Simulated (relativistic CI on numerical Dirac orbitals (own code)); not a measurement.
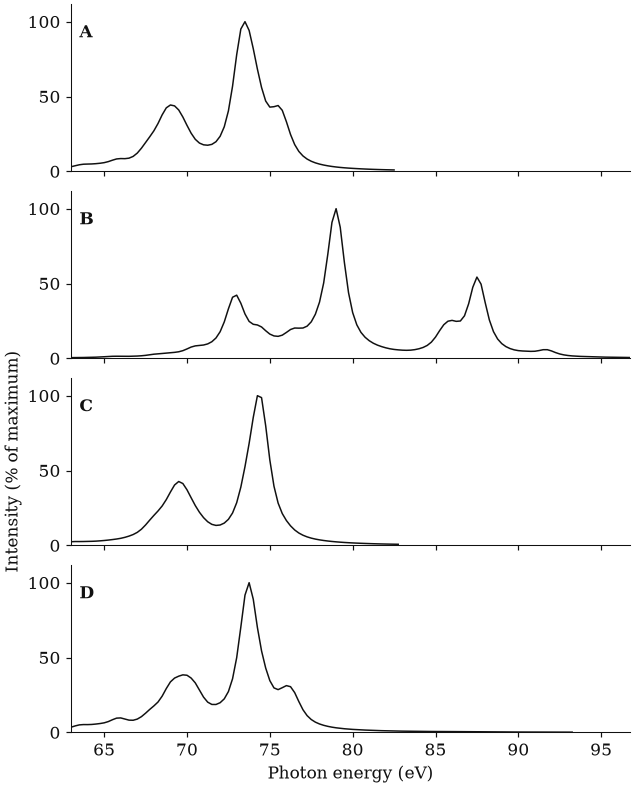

M₂,₃ X-ray absorption of Ni⁴⁺, [Ar] 3d⁶, in 4 environments. Multiplet model: relativistic Dirac–Coulomb–Breit theory, one configuration a step, Slater integrals scaled by 0.9, 300 K, Voigt broadening (Lorentzian 1.2 eV, Gaussian 0.3 eV full widths), computed with a radial Dirac CI code.

(1) a field of D3d symmetry with 10Dq = 15,300, Dσ = −1,070, Dτ = 270 cm⁻¹
(2) a field of Td symmetry with 10Dq = −15,650 cm⁻¹
(3) a field of Oh symmetry with 10Dq = 26,800 cm⁻¹
(4) a field of D3d symmetry with 10Dq = 22,200, Dσ = −550, Dτ = −180 cm⁻¹

**Which panel belongs to which field?**

A is (1), ground-state S = 2.00, maxima at 69.1 eV (44), 73.5 eV (100) and 75.4 eV (44); B is (3), ground-state S = 0.04, maxima at 72.9 eV (42), 79.0 eV (100), 86.0 eV (25) and 87.5 eV (54); C is (2), ground-state S = 2.00, maxima at 69.5 eV (43) and 74.4 eV (100); D is (4), ground-state S = 2.00, maxima at 65.9 eV (10), 69.8 eV (38), 73.7 eV (100) and 76.0 eV (31) (heights in % of each maximum).

Limits of the model: free-ion energies, so absolute edge positions are off by a few eV from solids; core and valence shell share one n, so the strongest features autoionise and are far broader and can lie several eV off in experiment.
